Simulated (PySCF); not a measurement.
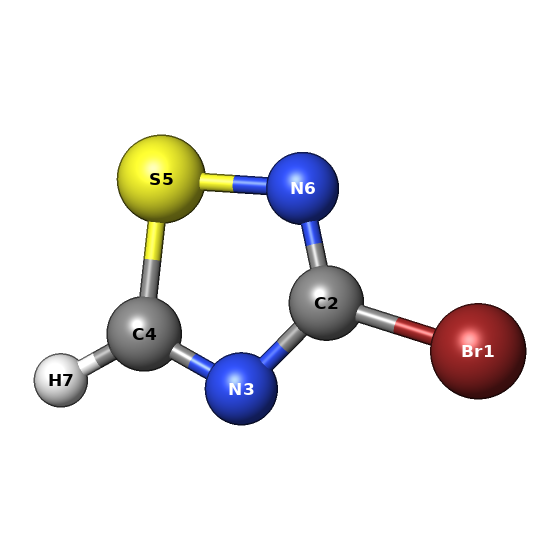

The computed structure is the end point of a PBE0-D3(BJ)/def2-SVP optimisation. No frequency run is at hand to confirm it as a minimum. Properties computed with B3LYP/pcJ-1 (pcSseg-1 on Br) indirect spin-spin coupling, non-relativistic, gas phase (PySCF 2.14.0). Isotopes: 13C, 1H, 15N, 33S.

Give the spin–spin coupling constants of these pairs, with the number of bonds between them: C2/N6, C4/S5, C2/S5, N3/S5.

| pair | bonds apart | J (Hz) |
| --- | --- | --- |
| C2, N6 | 1 | 8.8 |
| C4, S5 | 1 | −29.1 |
| C2, S5 | 2 | −1.7 |
| N3, S5 | 2 | 2.3 |

Timing: the PySCF run behind this (7 atoms in its input) took 36 s of wall time on one thread (processor not recorded).
